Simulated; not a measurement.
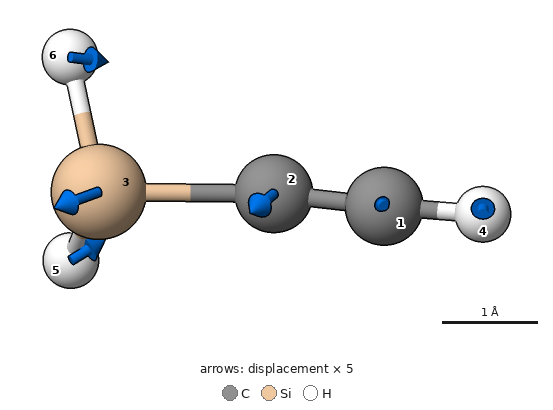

A relaxation of C2H3Si (charge −1). The starting structure is drawn; blue arrows show the displacements, magnified 5 times. The two geometries are superimposed by the best rigid fit.

Style: ball-and-stick. Shown from a free direction.

Computed with RKS PBE0-D4/def2-TZVPD. Settings: force threshold 0.005 eV/Å; at most 200 steps.

Q: What did the optimiser do to the structure, and how much energy did it gain?

A: The atom that moves furthest after the best rigid fit is Si3 (0.13 Å). Largest moves by element: Si 0.13 Å, C 0.11 Å, H 0.10 Å. Near-neighbour distances that change, for instance: C2–Si3 1.844 → 1.889 Å, Si3–H5 1.497 → 1.535 Å, C1–C2 1.209 → 1.219 Å, C1–H4 1.060 → 1.065 Å. Bond angles that change, for instance: H5–Si3–H6 101.8° → 94.9°, C1–C2–Si3 165.6° → 172.5°, C2–Si3–H6 102.7° → 96.0°. The energy falls by 2.59 kcal/mol in 5 accepted moves (6 points after the start). The largest force component goes from 1 to 0.0021 eV/Å. The line search rejected the trial step at point 3 of the run, counted from 0.

Time and hardware: the PBE0-D4/def2-TZVPD relaxation behind this (6 atoms in its input) needed 20 s of wall time on 2 threads of Intel Xeon Platinum 8259CL. Launch command: `dft run in.yaml --threads 2 --pin off --events-out ev --progress --plain --max-ram 4352MiB`. The host was shared, so the time is rough. The program was a development build.
